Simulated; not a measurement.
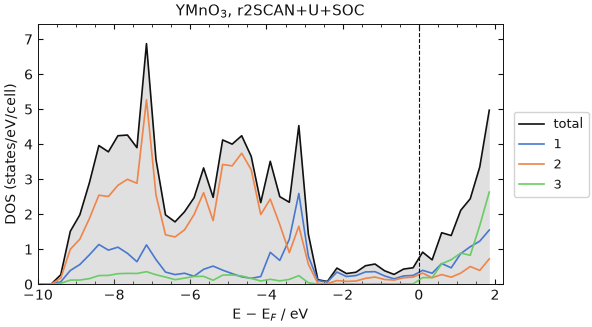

Density of states. Energies are counted from the Fermi level. The partial curves are projected on Löwdin-orthogonalised atomic shells.

System: YMnO3, space group P1 (No. 1), 5 atoms in the cell, a cell with substituted atoms.

Level of theory: DFT with r2SCAN, PAW plane waves, spin-orbit coupling, Ueff = 1.16 eV on Mn d, 5×5×5 k mesh.

Q: The numbered curves are projections. Which is which? The candidates: Mn, O, Y.

A: 1 is Mn; 2 is O; 3 is Y.

Q: What is the density of states at the Fermi level?

A: It is a metal. The density of states at the Fermi level is about 0.69 per eV and cell (mean within 0.25 eV), or 0.14 per atom.

The run is magnetic, with a net spin moment of 4.0 μB a cell, so time reversal doesn't pair the spinor levels. The structure was built from a prototype or by substitution, so it need not be a known phase. The atoms aren't at rest in this cell (largest force 2.0 eV/Å), so the relaxed material can differ. The cell is at 6 GPa in this functional.

The run behind this (5 atoms in its input) took 4.2 min of wall time on 2 threads (processor not recorded). The program was a development build.
